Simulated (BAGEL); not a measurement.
# HF/def2-SVP (density fitting with qzvpp-jkfit) run of CH2AlF3 (AlH2(CF3))

Aim: the energy change on altering one bond length of CH2AlF3 (AlH2(CF3)) at HF/def2-SVP (density fitting with qzvpp-jkfit), from 2 runs. 

The calculation is run with BAGEL 1.2.2.

5 further runs of the same task are left out: 3 that didn't finish, 2 set aside as unsound or not needed.

### Step 1. Starting point

CH2AlF3: 7 atoms, total charge 0, spin state singlet. SMILES: `[H][Al]([H])[C](F)(F)F`. The shape comes from GFN1-xTB, which is rough for such elements, and wasn't checked as a minimum.

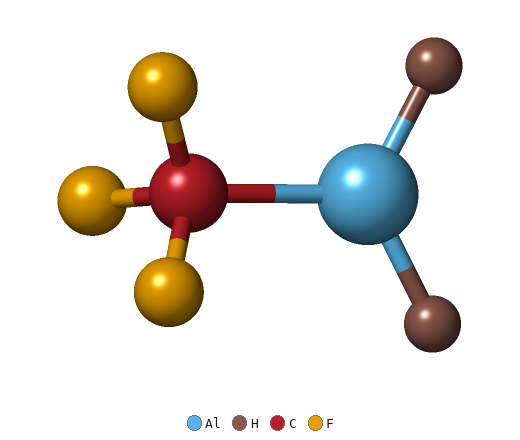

Viewed from a chosen angle; aluminium blue, hydrogen brown, carbon red, fluorine amber.

### Step 2. A single-point energy at HF/def2-SVP (density fitting with qzvpp-jkfit)

calc.json

```json
{ "bagel": [

{
  "title": "molecule",
  "basis": "svp",
  "df_basis": "qzvpp-jkfit",
  "angstrom": true,
  "geometry": [
    { "atom": "Al", "xyz": [       0.582820,       1.010270,      -0.017270 ] },
    { "atom": "H", "xyz": [       2.112350,       0.934920,       0.073090 ] },
    { "atom": "H", "xyz": [      -0.230140,       2.312230,       0.012760 ] },
    { "atom": "C", "xyz": [      -0.415430,      -0.707850,      -0.057220 ] },
    { "atom": "F", "xyz": [       0.248350,      -1.641110,       0.688970 ] },
    { "atom": "F", "xyz": [      -0.663110,      -1.319300,      -1.242600 ] },
    { "atom": "F", "xyz": [      -1.634830,      -0.589160,       0.542280 ] }
  ]
},

{ "title": "hf" },

{ "title": "print", "file": "orbitals.molden", "orbitals": true }

]}
```

Launch:

```bash
$ BAGEL_NUM_THREADS=1 BAGEL calc.json > calc.out
```

Standard output:

```text
* using 1 threads per process

  ===============================================================
  ===============================================================

  *** Geometry ***

  { "atom" : "Al", "xyz" : [      1.101370,      1.909134,     -0.032636 ] },
  { "atom" : "H", "xyz" : [      3.991763,      1.766743,      0.138120 ] },
  { "atom" : "H", "xyz" : [     -0.434902,      4.369481,      0.024113 ] },
  { "atom" : "C", "xyz" : [     -0.785049,     -1.337643,     -0.108130 ] },
  { "atom" : "F", "xyz" : [      0.469313,     -3.101248,      1.301965 ] },
  { "atom" : "F", "xyz" : [     -1.253096,     -2.493116,     -2.348174 ] },
  { "atom" : "F", "xyz" : [     -3.089381,     -1.113351,      1.024761 ] },

  Number of auxiliary basis functions:      470

  Since a DF basis is specified, we compute 2- and 3-index integrals:
    o Being stored without compression. Storage requirement is 0.027 GB

  Number of basis functions:       84
  Number of electrons      :       48

    * METHOD: MOLECULE                             0.18

  *** RHF ***

  === Nuclear Repulsion ===
   228.0709557933

      * DIIS with orbital gradients will be used.

  === RHF iteration (svp) ===
      0       -578.65049265          0.02049419           0.06
      1       -578.80935226          0.01348327           0.06
      2       -578.89163341          0.00127598           0.06
      3       -578.89374580          0.00024758           0.06
      4       -578.89382013          0.00008965           0.06
      5       -578.89383175          0.00002204           0.06
      6       -578.89383244          0.00000782           0.06
      7       -578.89383249          0.00000281           0.06
      8       -578.89383250          0.00000080           0.06
      9       -578.89383250          0.00000033           0.06
     10       -578.89383250          0.00000004           0.06
     11       -578.89383250          0.00000001           0.06
     12       -578.89383250          0.00000000           0.06
    * SCF iteration converged.

    * Permanent dipole moment:
           (   -0.564345,    -0.996045,     0.120791) a.u.

    * METHOD: HF                                   0.93

    * METHOD: PRINT                                0.01

  ===============================================================
```

Run time: 1.3 s. Hardware: 1 thread of Arm Neoverse V2, shared host; peak memory 0.12 GiB.

### Step 3. The distorted shape at the same level

input.json

```json
{ "bagel" : [

{
  "title" : "molecule",
  "basis" : "svp",
  "df_basis" : "qzvpp-jkfit",
  "angstrom" : true,
  "geometry" : [
    { "atom" : "Al", "xyz" : [    0.882290,    1.525697,   -0.005285 ] },
    { "atom" : "H", "xyz" : [    2.411820,    1.450347,    0.085075 ] },
    { "atom" : "H", "xyz" : [    0.069330,    2.827657,    0.024745 ] },
    { "atom" : "C", "xyz" : [   -0.415430,   -0.707850,   -0.057220 ] },
    { "atom" : "F", "xyz" : [    0.248350,   -1.641110,    0.688970 ] },
    { "atom" : "F", "xyz" : [   -0.663110,   -1.319300,   -1.242600 ] },
    { "atom" : "F", "xyz" : [   -1.634830,   -0.589160,    0.542280 ] }
  ]
},
{ "title" : "hf" },
{ "title" : "print", "file" : "orbitals.molden", "orbitals" : true }

]}
```

Launch:

```bash
$ BAGEL_NUM_THREADS=1 BAGEL input.json > input.out
```

Standard output:

```text
* using 1 threads per process

  ===============================================================
  ===============================================================

  *** Geometry ***

  { "atom" : "Al", "xyz" : [      1.667286,      2.883149,     -0.009987 ] },
  { "atom" : "H", "xyz" : [      4.557679,      2.740759,      0.160768 ] },
  { "atom" : "H", "xyz" : [      0.131015,      5.343497,      0.046761 ] },
  { "atom" : "C", "xyz" : [     -0.785049,     -1.337643,     -0.108130 ] },
  { "atom" : "F", "xyz" : [      0.469313,     -3.101248,      1.301965 ] },
  { "atom" : "F", "xyz" : [     -1.253096,     -2.493116,     -2.348174 ] },
  { "atom" : "F", "xyz" : [     -3.089381,     -1.113351,      1.024761 ] },

  Number of auxiliary basis functions:      470

  Since a DF basis is specified, we compute 2- and 3-index integrals:
    o Being stored without compression. Storage requirement is 0.027 GB

  Number of basis functions:       84
  Number of electrons      :       48

    * METHOD: MOLECULE                             0.17

  *** RHF ***

  === Nuclear Repulsion ===
   211.2986149274

      * DIIS with orbital gradients will be used.

  === RHF iteration (svp) ===
      0       -578.58918561          0.02063423           0.06
      1       -578.76314298          0.01330886           0.06
      2       -578.84701115          0.00143810           0.06
      3       -578.84986947          0.00039352           0.06
      4       -578.85004878          0.00013792           0.06
      5       -578.85007939          0.00003424           0.06
      6       -578.85008143          0.00000740           0.06
      7       -578.85008151          0.00000328           0.06
      8       -578.85008152          0.00000088           0.06
      9       -578.85008152          0.00000031           0.06
     10       -578.85008152          0.00000008           0.06
     11       -578.85008152          0.00000002           0.05
     12       -578.85008152          0.00000001           0.06
    * SCF iteration converged.

    * Permanent dipole moment:
           (   -0.928561,    -1.618827,     0.091517) a.u.

    * METHOD: HF                                   0.89

    * METHOD: PRINT                                0.01

  ===============================================================
```

Run time: 1.2 s. Hardware: 1 thread of Arm Neoverse V2, shared host; peak memory 0.12 GiB.

### Step 4. What came out

Level: HF/def2-SVP (density fitting with qzvpp-jkfit).

| quantity | value |
| --- | --- |
| first shape: total energy | -578.89383 Eh |
| first shape: dipole moment | 2.93 D |
| first shape: HOMO energy | -12.72 eV |
| first shape: LUMO energy | 0.51 eV |
| first shape: HOMO–LUMO gap | 13.23 eV |
| distorted shape: total energy | -578.85008 Eh |
| distorted shape: dipole moment | 4.75 D |
| distorted shape: HOMO energy | -11.12 eV |
| distorted shape: LUMO energy | 0.16 eV |
| distorted shape: HOMO–LUMO gap | 11.27 eV |
| energy change with the Al1–C4 bond stretched from 1.987 to 2.584 Å | 1.191 eV |

**Reading.** With the Al1–C4 bond stretched from 1.987 to 2.584 Å the energy rises by 1.19 eV (115 kJ/mol). The first shape isn't relaxed at this level, so the change isn't measured from a minimum.
